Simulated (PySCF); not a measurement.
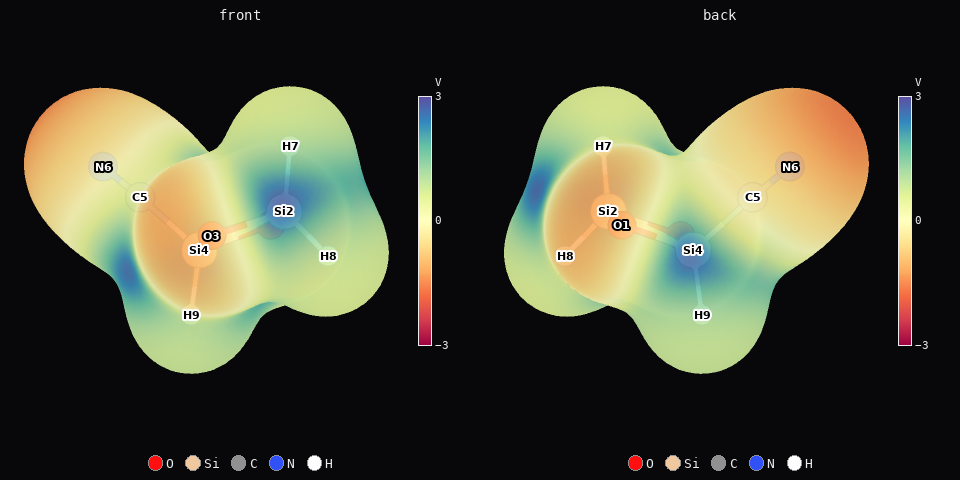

Figure 1: CH3NO2Si2. The molecular electrostatic potential painted on the density surface at 0.002 e/bohr³, seen from the front and from behind; red is negative and blue positive.

Geometry: GFN2-xTB.

Method: PBE0/pcSseg-1, SCF density, gas phase, non-relativistic in PySCF.

```yaml
atoms:
  - { symbol: O, position_ang: [-0.5874, -0.3528, 1.0427] }
  - { symbol: Si, position_ang: [-1.5020, 0.5262, -0.0547] }
  - { symbol: O, position_ang: [-0.3165, 0.1904, -1.1931] }
  - { symbol: Si, position_ang: [0.5698, -0.6989, -0.1013] }
  - { symbol: C, position_ang: [2.1903, 0.1211, 0.2941] }
  - { symbol: N, position_ang: [3.2090, 0.5843, 0.5307] }
  - { symbol: H, position_ang: [-1.4961, 1.9268, 0.2897] }
  - { symbol: H, position_ang: [-2.7086, -0.1959, -0.3775] }
  - { symbol: H, position_ang: [0.6415, -2.1010, -0.4307] }
```

Describe the electrostatic potential map.

Answer. The most negative region (about −1.6 V) lies over N6, the most positive (about +2.6 V) over Si2 and Si4. N6 is a likely acceptor of a hydrogen bond.

What dipole moment does the calculation give?

Answer. Its dipole moment is 3.49 D.

Cost: the PBE0/pcSseg-1 NMR shielding run behind this (9 atoms in its input) took 23 s on one thread of Arm Neoverse N1, with a peak memory of 0.62 GiB. The host was shared, so the time is rough.
